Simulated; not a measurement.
## Molecular dynamics, with input and output: SiNH5 (part 1 of 4)

- system: SiNH5
- method: RKS PBE0/def2-SVP

It belongs to a series of runs on one base structure; here: dynamics from the highest image of the converged band. Figures and captions count atoms from 1; the log counts them from 0 in places.

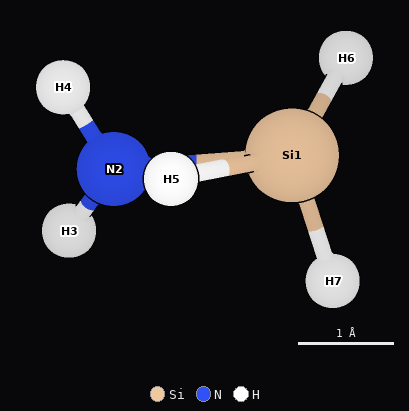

*The starting structure (ball-and-stick view, seen on its broad side; atoms are numbered from 1 in the order of the input).*

Bond lengths as drawn: H–N 1.02 Å, H–Si 1.50 to 1.62 Å and N–Si 1.90 Å.

### Results in brief

| quantity | value |
| --- | --- |
| outcome | finished |
| mean temperature over the second half | 2417 K |
| trajectory | 200 steps, 100 fs |
| ensemble | nve |
| temperature in the input | 100.0 K |
| time step | 0.5 fs |
| potential energy (last step) | −9439.5167 eV |
| mean-field energy (last step) | −9439.5167 eV |
| largest force (length of the vector) (last step) | 3.697 eV/Å |
| hardware | 1 thread of AMD EPYC (Zen 5), 32 GiB of memory available, shared host |
| wall time | 1.8 min |
| peak memory | 0.12 GiB |

### Notes

So short a trajectory is not equilibrated.

### Input file
```yaml
crystal:
  periodic: [false, false, false]
  atoms:
    - { symbol: Si, position_ang: [0.286922, 0.116245, -0.225371] }
    - { symbol: "N", position_ang: [0.957504, -0.090352, 1.542727] }
    - { symbol: H, position_ang: [0.520088, -0.630163, 2.292799] }
    - { symbol: H, position_ang: [1.486162, 0.695866, 1.912933] }
    - { symbol: H, position_ang: [1.685963, -0.39743, 0.410498] }
    - { symbol: H, position_ang: [-0.590486, 1.344181, -0.29027] }
    - { symbol: H, position_ang: [-0.672556, -1.038347, -0.257317] }
basis:
  gaussian: { orbitals: def2-SVP }
hamiltonian:
  xc: pbe0
md:
  timestep: 0.5
  n_steps: 200
  ensemble: nve
  temperature: 100.0
  initial_velocities: maxwell_boltzmann
  seed: 8558
```

Launched with:
```bash
dft run input.yaml --threads 1 --pin off --max-ram 2048MiB --backend cpu --events-out ev --progress --plain --runs-dir out
```

### What the program printed
```
Engine: dft, x86_64-unknown-linux-gnu
Functional definition: PBE0
  parameter a = 0.25
  parameter kappa = 0.804
  parameter beta = 0.06672455060314922
  exchange = (1 - a)*pbe_x(kappa = kappa, mu = beta*pi^2/3) + a*exact_x
  correlation = pbe_c(beta = beta)
608 factors; integrals over basis functions are off by at most 3.3e-4 eV
mean field evaluation 1: about -9433.1601 eV, gradient 4.6e1 eV
mean field evaluation 2: about -9421.7614 eV, gradient 7.9e1 eV
mean field evaluation 4: about -9437.5467 eV, gradient 2.7e0 eV
mean field evaluation 8: about -9437.5751 eV, gradient 8.4e-2 eV
mean field -9437.57511038 eV, -346.8244882885 hartree, gradient 2.1e-5 eV, S^2 0.000000; 0 other end points of the search recorded, 0 dependent functions left out
the calculation of the forces begins
reference -9437.57513356 eV, -346.8244891402 hartree; 13, 13 occupied and 44, 44 virtual orbitals, 608 factors
md step     0: t =     0.00 fs  T =   100.0 K  F+E_penalty+E_count = -9437.57511038 eV  E_kin = 0.064630 eV  conserved = -9437.51048039 eV  (23 SCF iters)
these checks for a lower state are left out or cut short: starts, cluster_reference, orbital_swaps, neighbouring_geometries, increment
608 factors; integrals over basis functions are off by at most 3.4e-4 eV
mean field evaluation 16: about -9437.5732 eV, gradient 4.9e-1 eV
mean field -9437.57350244 eV, -346.8244291976 hartree, gradient 2.3e-5 eV, S^2 0.000000; 0 other end points of the search recorded, 0 dependent functions left out
the calculation of the forces begins
reference -9437.57352557 eV, -346.8244300477 hartree; 13, 13 occupied and 44, 44 virtual orbitals, 608 factors
md step     1: t =     0.50 fs  T =    97.6 K  F+E_penalty+E_count = -9437.57350244 eV  E_kin = 0.063050 eV  conserved = -9437.51045253 eV  (23 SCF iters)
[... from here on the SCF iterations and repeated set-up lines of each step are left out, up to the last step ...]
md step     2: t =     1.00 fs  T =    90.9 K  F+E_penalty+E_count = -9437.56911955 eV  E_kin = 0.058742 eV  conserved = -9437.51037802 eV  (24 SCF iters)
md step     3: t =     1.50 fs  T =    81.8 K  F+E_penalty+E_count = -9437.56312187 eV  E_kin = 0.052838 eV  conserved = -9437.51028418 eV  (23 SCF iters)
md step     4: t =     2.00 fs  T =    72.4 K  F+E_penalty+E_count = -9437.55697275 eV  E_kin = 0.046767 eV  conserved = -9437.51020550 eV  (24 SCF iters)
md step     5: t =     2.50 fs  T =    64.6 K  F+E_penalty+E_count = -9437.55189803 eV  E_kin = 0.041729 eV  conserved = -9437.51016854 eV  (21 SCF iters)
md step     6: t =     3.00 fs  T =    59.3 K  F+E_penalty+E_count = -9437.54848368 eV  E_kin = 0.038307 eV  conserved = -9437.51017654 eV  (21 SCF iters)
md step     7: t =     3.50 fs  T =    56.3 K  F+E_penalty+E_count = -9437.54662397 eV  E_kin = 0.036414 eV  conserved = -9437.51020981 eV  (22 SCF iters)
md step     8: t =     4.00 fs  T =    55.1 K  F+E_penalty+E_count = -9437.54582038 eV  E_kin = 0.035582 eV  conserved = -9437.51023817 eV  (24 SCF iters)
md step     9: t =     4.50 fs  T =    54.8 K  F+E_penalty+E_count = -9437.54563840 eV  E_kin = 0.035400 eV  conserved = -9437.51023884 eV  (23 SCF iters)
md step    10: t =     5.00 fs  T =    55.5 K  F+E_penalty+E_count = -9437.54606467 eV  E_kin = 0.035859 eV  conserved = -9437.51020569 eV  (24 SCF iters)
md step    11: t =     5.50 fs  T =    58.0 K  F+E_penalty+E_count = -9437.54761011 eV  E_kin = 0.037461 eV  conserved = -9437.51014897 eV  (23 SCF iters)
md step    12: t =     6.00 fs  T =    63.5 K  F+E_penalty+E_count = -9437.55115831 eV  E_kin = 0.041071 eV  conserved = -9437.51008766 eV  (24 SCF iters)
md step    13: t =     6.50 fs  T =    73.7 K  F+E_penalty+E_count = -9437.55767237 eV  E_kin = 0.047632 eV  conserved = -9437.51004016 eV  (23 SCF iters)
md step    14: t =     7.00 fs  T =    89.6 K  F+E_penalty+E_count = -9437.56790537 eV  E_kin = 0.057889 eV  conserved = -9437.51001672 eV  (23 SCF iters)
md step    15: t =     7.50 fs  T =   111.7 K  F+E_penalty+E_count = -9437.58223508 eV  E_kin = 0.072218 eV  conserved = -9437.51001692 eV  (24 SCF iters)
md step    16: t =     8.00 fs  T =   140.3 K  F+E_penalty+E_count = -9437.60068378 eV  E_kin = 0.090658 eV  conserved = -9437.51002605 eV  (22 SCF iters)
md step    17: t =     8.50 fs  T =   175.0 K  F+E_penalty+E_count = -9437.62314566 eV  E_kin = 0.113125 eV  conserved = -9437.51002031 eV  (23 SCF iters)
md step    18: t =     9.00 fs  T =   216.3 K  F+E_penalty+E_count = -9437.64976775 eV  E_kin = 0.139796 eV  conserved = -9437.50997178 eV  (22 SCF iters)
md step    19: t =     9.50 fs  T =   265.4 K  F+E_penalty+E_count = -9437.68138755 eV  E_kin = 0.171527 eV  conserved = -9437.50986012 eV  (23 SCF iters)
md step    20: t =    10.00 fs  T =   325.2 K  F+E_penalty+E_count = -9437.71986381 eV  E_kin = 0.210183 eV  conserved = -9437.50968043 eV  (23 SCF iters)
md step    21: t =    10.50 fs  T =   400.3 K  F+E_penalty+E_count = -9437.76814674 eV  E_kin = 0.258694 eV  conserved = -9437.50945235 eV  (22 SCF iters)
md step    22: t =    11.00 fs  T =   496.3 K  F+E_penalty+E_count = -9437.82998409 eV  E_kin = 0.320768 eV  conserved = -9437.50921622 eV  (23 SCF iters)
md step    23: t =    11.50 fs  T =   619.4 K  F+E_penalty+E_count = -9437.90931798 eV  E_kin = 0.400298 eV  conserved = -9437.50901989 eV  (22 SCF iters)
md step    24: t =    12.00 fs  T =   774.7 K  F+E_penalty+E_count = -9438.00957111 eV  E_kin = 0.500667 eV  conserved = -9437.50890416 eV  (22 SCF iters)
md step    25: t =    12.50 fs  T =   965.7 K  F+E_penalty+E_count = -9438.13305389 eV  E_kin = 0.624160 eV  conserved = -9437.50889355 eV  (22 SCF iters)
md step    26: t =    13.00 fs  T =  1193.9 K  F+E_penalty+E_count = -9438.28061719 eV  E_kin = 0.771615 eV  conserved = -9437.50900257 eV  (22 SCF iters)
md step    27: t =    13.50 fs  T =  1457.9 K  F+E_penalty+E_count = -9438.45148143 eV  E_kin = 0.942238 eV  conserved = -9437.50924306 eV  (23 SCF iters)
md step    28: t =    14.00 fs  T =  1753.8 K  F+E_penalty+E_count = -9438.64309908 eV  E_kin = 1.133469 eV  conserved = -9437.50963044 eV  (23 SCF iters)
md step    29: t =    14.50 fs  T =  2074.6 K  F+E_penalty+E_count = -9438.85096304 eV  E_kin = 1.340788 eV  conserved = -9437.51017503 eV  (22 SCF iters)
md step    30: t =    15.00 fs  T =  2410.0 K  F+E_penalty+E_count = -9439.06846468 eV  E_kin = 1.557600 eV  conserved = -9437.51086491 eV  (22 SCF iters)
md step    31: t =    15.50 fs  T =  2747.0 K  F+E_penalty+E_count = -9439.28703125 eV  E_kin = 1.775381 eV  conserved = -9437.51165046 eV  (21 SCF iters)
md step    32: t =    16.00 fs  T =  3070.2 K  F+E_penalty+E_count = -9439.49673892 eV  E_kin = 1.984288 eV  conserved = -9437.51245140 eV  (21 SCF iters)
md step    33: t =    16.50 fs  T =  3364.1 K  F+E_penalty+E_count = -9439.68736456 eV  E_kin = 2.174190 eV  conserved = -9437.51317411 eV  (21 SCF iters)
md step    34: t =    17.00 fs  T =  3614.3 K  F+E_penalty+E_count = -9439.84964036 eV  E_kin = 2.335904 eV  conserved = -9437.51373613 eV  (21 SCF iters)
md step    35: t =    17.50 fs  T =  3809.8 K  F+E_penalty+E_count = -9439.97637777 eV  E_kin = 2.462291 eV  conserved = -9437.51408703 eV  (21 SCF iters)
md step    36: t =    18.00 fs  T =  3944.0 K  F+E_penalty+E_count = -9440.06319855 eV  E_kin = 2.548988 eV  conserved = -9437.51421020 eV  (21 SCF iters)
md step    37: t =    18.50 fs  T =  4014.7 K  F+E_penalty+E_count = -9440.10880463 eV  E_kin = 2.594684 eV  conserved = -9437.51412081 eV  (21 SCF iters)
md step    38: t =    19.00 fs  T =  4024.4 K  F+E_penalty+E_count = -9440.11480651 eV  E_kin = 2.600949 eV  conserved = -9437.51385754 eV  (21 SCF iters)
md step    39: t =    19.50 fs  T =  3979.1 K  F+E_penalty+E_count = -9440.08518627 eV  E_kin = 2.571707 eV  conserved = -9437.51347952 eV  (21 SCF iters)
md step    40: t =    20.00 fs  T =  3887.4 K  F+E_penalty+E_count = -9440.02547018 eV  E_kin = 2.512415 eV  conserved = -9437.51305514 eV  (21 SCF iters)
md step    41: t =    20.50 fs  T =  3758.5 K  F+E_penalty+E_count = -9439.94175778 eV  E_kin = 2.429111 eV  conserved = -9437.51264693 eV  (21 SCF iters)
md step    42: t =    21.00 fs  T =  3601.3 K  F+E_penalty+E_count = -9439.83982628 eV  E_kin = 2.327530 eV  conserved = -9437.51229621 eV  (22 SCF iters)
md step    43: t =    21.50 fs  T =  3423.4 K  F+E_penalty+E_count = -9439.72454598 eV  E_kin = 2.212532 eV  conserved = -9437.51201393 eV  (21 SCF iters)
md step    44: t =    22.00 fs  T =  3230.6 K  F+E_penalty+E_count = -9439.59974770 eV  E_kin = 2.087965 eV  conserved = -9437.51178304 eV  (22 SCF iters)
md step    45: t =    22.50 fs  T =  3027.9 K  F+E_penalty+E_count = -9439.46849750 eV  E_kin = 1.956922 eV  conserved = -9437.51157594 eV  (22 SCF iters)
md step    46: t =    23.00 fs  T =  2819.4 K  F+E_penalty+E_count = -9439.33354666 eV  E_kin = 1.822179 eV  conserved = -9437.51136777 eV  (22 SCF iters)
md step    47: t =    23.50 fs  T =  2609.6 K  F+E_penalty+E_count = -9439.19771596 eV  E_kin = 1.686567 eV  conserved = -9437.51114928 eV  (22 SCF iters)
md step    48: t =    24.00 fs  T =  2403.1 K  F+E_penalty+E_count = -9439.06404633 eV  E_kin = 1.553120 eV  conserved = -9437.51092640 eV  (22 SCF iters)
md step    49: t =    24.50 fs  T =  2204.8 K  F+E_penalty+E_count = -9438.93570630 eV  E_kin = 1.424992 eV  conserved = -9437.51071466 eV  (22 SCF iters)
md step    50: t =    25.00 fs  T =  2019.5 K  F+E_penalty+E_count = -9438.81574698 eV  E_kin = 1.305217 eV  conserved = -9437.51053046 eV  (22 SCF iters)
md step    51: t =    25.50 fs  T =  1851.2 K  F+E_penalty+E_count = -9438.70683683 eV  E_kin = 1.196452 eV  conserved = -9437.51038525 eV  (22 SCF iters)
md step    52: t =    26.00 fs  T =  1703.2 K  F+E_penalty+E_count = -9438.61108392 eV  E_kin = 1.100804 eV  conserved = -9437.51027960 eV  (21 SCF iters)
md step    53: t =    26.50 fs  T =  1577.9 K  F+E_penalty+E_count = -9438.53001873 eV  E_kin = 1.019815 eV  conserved = -9437.51020388 eV  (21 SCF iters)
md step    54: t =    27.00 fs  T =  1477.0 K  F+E_penalty+E_count = -9438.46474168 eV  E_kin = 0.954600 eV  conserved = -9437.51014147 eV  (22 SCF iters)
md step    55: t =    27.50 fs  T =  1402.0 K  F+E_penalty+E_count = -9438.41618128 eV  E_kin = 0.906105 eV  conserved = -9437.51007644 eV  (22 SCF iters)
md step    56: t =    28.00 fs  T =  1354.4 K  F+E_penalty+E_count = -9438.38534014 eV  E_kin = 0.875336 eV  conserved = -9437.51000447 eV  (22 SCF iters)
md step    57: t =    28.50 fs  T =  1335.9 K  F+E_penalty+E_count = -9438.37336034 eV  E_kin = 0.863417 eV  conserved = -9437.50994347 eV  (22 SCF iters)
md step    58: t =    29.00 fs  T =  1348.2 K  F+E_penalty+E_count = -9438.38125154 eV  E_kin = 0.871314 eV  conserved = -9437.50993804 eV  (23 SCF iters)
md step    59: t =    29.50 fs  T =  1391.3 K  F+E_penalty+E_count = -9438.40922951 eV  E_kin = 0.899177 eV  conserved = -9437.51005226 eV  (22 SCF iters)
md step    60: t =    30.00 fs  T =  1462.8 K  F+E_penalty+E_count = -9438.45578762 eV  E_kin = 0.945435 eV  conserved = -9437.51035237 eV  (22 SCF iters)
md step    61: t =    30.50 fs  T =  1556.4 K  F+E_penalty+E_count = -9438.51677564 eV  E_kin = 1.005891 eV  conserved = -9437.51088458 eV  (23 SCF iters)
md step    62: t =    31.00 fs  T =  1660.5 K  F+E_penalty+E_count = -9438.58482644 eV  E_kin = 1.073171 eV  conserved = -9437.51165514 eV  (22 SCF iters)
md step    63: t =    31.50 fs  T =  1759.0 K  F+E_penalty+E_count = -9438.64943852 eV  E_kin = 1.136827 eV  conserved = -9437.51261144 eV  (22 SCF iters)
md step    64: t =    32.00 fs  T =  1832.6 K  F+E_penalty+E_count = -9438.69801936 eV  E_kin = 1.184415 eV  conserved = -9437.51360408 eV  (21 SCF iters)
md step    65: t =    32.50 fs  T =  1863.0 K  F+E_penalty+E_count = -9438.71837854 eV  E_kin = 1.204033 eV  conserved = -9437.51434584 eV  (21 SCF iters)
md step    66: t =    33.00 fs  T =  1839.2 K  F+E_penalty+E_count = -9438.70313026 eV  E_kin = 1.188705 eV  conserved = -9437.51442537 eV  (21 SCF iters)
md step    67: t =    33.50 fs  T =  1767.3 K  F+E_penalty+E_count = -9438.65563742 eV  E_kin = 1.142186 eV  conserved = -9437.51345168 eV  (21 SCF iters)
md step    68: t =    34.00 fs  T =  1676.6 K  F+E_penalty+E_count = -9438.59503509 eV  E_kin = 1.083613 eV  conserved = -9437.51142162 eV  (21 SCF iters)
md step    69: t =    34.50 fs  T =  1618.5 K  F+E_penalty+E_count = -9438.55511049 eV  E_kin = 1.046038 eV  conserved = -9437.50907200 eV  (21 SCF iters)
md step    70: t =    35.00 fs  T =  1647.5 K  F+E_penalty+E_count = -9438.57252459 eV  E_kin = 1.064792 eV  conserved = -9437.50773279 eV  (21 SCF iters)
md step    71: t =    35.50 fs  T =  1793.1 K  F+E_penalty+E_count = -9438.66733141 eV  E_kin = 1.158912 eV  conserved = -9437.50841941 eV  (21 SCF iters)
md step    72: t =    36.00 fs  T =  2039.1 K  F+E_penalty+E_count = -9438.82875718 eV  E_kin = 1.317846 eV  conserved = -9437.51091092 eV  (21 SCF iters)
md step    73: t =    36.50 fs  T =  2328.3 K  F+E_penalty+E_count = -9439.01868630 eV  E_kin = 1.504792 eV  conserved = -9437.51389417 eV  (21 SCF iters)
md step    74: t =    37.00 fs  T =  2591.1 K  F+E_penalty+E_count = -9439.19064809 eV  E_kin = 1.674622 eV  conserved = -9437.51602614 eV  (22 SCF iters)
md step    75: t =    37.50 fs  T =  2774.1 K  F+E_penalty+E_count = -9439.30962241 eV  E_kin = 1.792871 eV  conserved = -9437.51675092 eV  (22 SCF iters)
md step    76: t =    38.00 fs  T =  2854.2 K  F+E_penalty+E_count = -9439.36098871 eV  E_kin = 1.844700 eV  conserved = -9437.51628827 eV  (21 SCF iters)
md step    77: t =    38.50 fs  T =  2836.0 K  F+E_penalty+E_count = -9439.34812145 eV  E_kin = 1.832935 eV  conserved = -9437.51518694 eV  (22 SCF iters)
md step    78: t =    39.00 fs  T =  2739.9 K  F+E_penalty+E_count = -9439.28475270 eV  E_kin = 1.770813 eV  conserved = -9437.51393969 eV  (22 SCF iters)
md step    79: t =    39.50 fs  T =  2591.4 K  F+E_penalty+E_count = -9439.18768647 eV  E_kin = 1.674843 eV  conserved = -9437.51284354 eV  (22 SCF iters)
md step    80: t =    40.00 fs  T =  2414.1 K  F+E_penalty+E_count = -9439.07220609 eV  E_kin = 1.560201 eV  conserved = -9437.51200500 eV  (22 SCF iters)
md step    81: t =    40.50 fs  T =  2226.2 K  F+E_penalty+E_count = -9438.95023118 eV  E_kin = 1.438813 eV  conserved = -9437.51141806 eV  (22 SCF iters)
md step    82: t =    41.00 fs  T =  2041.2 K  F+E_penalty+E_count = -9438.83023300 eV  E_kin = 1.319207 eV  conserved = -9437.51102554 eV  (22 SCF iters)
md step    83: t =    41.50 fs  T =  1867.9 K  F+E_penalty+E_count = -9438.71796808 eV  E_kin = 1.207203 eV  conserved = -9437.51076531 eV  (22 SCF iters)
md step    84: t =    42.00 fs  T =  1712.5 K  F+E_penalty+E_count = -9438.61734975 eV  E_kin = 1.106759 eV  conserved = -9437.51059029 eV  (23 SCF iters)
md step    85: t =    42.50 fs  T =  1579.3 K  F+E_penalty+E_count = -9438.53113852 eV  E_kin = 1.020671 eV  conserved = -9437.51046757 eV  (22 SCF iters)
md step    86: t =    43.00 fs  T =  1471.5 K  F+E_penalty+E_count = -9438.46142190 eV  E_kin = 0.951049 eV  conserved = -9437.51037250 eV  (23 SCF iters)
md step    87: t =    43.50 fs  T =  1392.1 K  F+E_penalty+E_count = -9438.40997518 eV  E_kin = 0.899696 eV  conserved = -9437.51027968 eV  (22 SCF iters)
md step    88: t =    44.00 fs  T =  1343.7 K  F+E_penalty+E_count = -9438.37861916 eV  E_kin = 0.868458 eV  conserved = -9437.51016110 eV  (22 SCF iters)
md step    89: t =    44.50 fs  T =  1330.0 K  F+E_penalty+E_count = -9438.36960202 eV  E_kin = 0.859607 eV  conserved = -9437.50999478 eV  (22 SCF iters)
md step    90: t =    45.00 fs  T =  1355.6 K  F+E_penalty+E_count = -9438.38588621 eV  E_kin = 0.876107 eV  conserved = -9437.50977947 eV  (23 SCF iters)
md step    91: t =    45.50 fs  T =  1425.9 K  F+E_penalty+E_count = -9438.43109645 eV  E_kin = 0.921541 eV  conserved = -9437.50955588 eV  (22 SCF iters)
md step    92: t =    46.00 fs  T =  1546.4 K  F+E_penalty+E_count = -9438.50884290 eV  E_kin = 0.999426 eV  conserved = -9437.50941655 eV  (22 SCF iters)
md step    93: t =    46.50 fs  T =  1720.3 K  F+E_penalty+E_count = -9438.62130428 eV  E_kin = 1.111813 eV  conserved = -9437.50949079 eV  (22 SCF iters)
md step    94: t =    47.00 fs  T =  1945.5 K  F+E_penalty+E_count = -9438.76731302 eV  E_kin = 1.257409 eV  conserved = -9437.50990430 eV  (22 SCF iters)
md step    95: t =    47.50 fs  T =  2212.3 K  F+E_penalty+E_count = -9438.94054276 eV  E_kin = 1.429810 eV  conserved = -9437.51073299 eV  (22 SCF iters)
md step    96: t =    48.00 fs  T =  2501.2 K  F+E_penalty+E_count = -9439.12848327 eV  E_kin = 1.616508 eV  conserved = -9437.51197572 eV  (22 SCF iters)
md step    97: t =    48.50 fs  T =  2783.7 K  F+E_penalty+E_count = -9439.31262348 eV  E_kin = 1.799076 eV  conserved = -9437.51354721 eV  (22 SCF iters)
md step    98: t =    49.00 fs  T =  3024.4 K  F+E_penalty+E_count = -9439.46995201 eV  E_kin = 1.954673 eV  conserved = -9437.51527882 eV  (22 SCF iters)
md step    99: t =    49.50 fs  T =  3185.7 K  F+E_penalty+E_count = -9439.57582258 eV  E_kin = 2.058941 eV  conserved = -9437.51688130 eV  (22 SCF iters)
md step   100: t =    50.00 fs  T =  3235.0 K  F+E_penalty+E_count = -9439.60868320 eV  E_kin = 2.090806 eV  conserved = -9437.51787686 eV  (22 SCF iters)
md step   101: t =    50.50 fs  T =  3156.1 K  F+E_penalty+E_count = -9439.55739828 eV  E_kin = 2.039767 eV  conserved = -9437.51763108 eV  (22 SCF iters)
md step   102: t =    51.00 fs  T =  2962.7 K  F+E_penalty+E_count = -9439.43042697 eV  E_kin = 1.914801 eV  conserved = -9437.51562575 eV  (22 SCF iters)
md step   103: t =    51.50 fs  T =  2708.3 K  F+E_penalty+E_count = -9439.26244357 eV  E_kin = 1.750371 eV  conserved = -9437.51207223 eV  (22 SCF iters)
md step   104: t =    52.00 fs  T =  2478.0 K  F+E_penalty+E_count = -9439.10987385 eV  E_kin = 1.601529 eV  conserved = -9437.50834488 eV  (22 SCF iters)
```
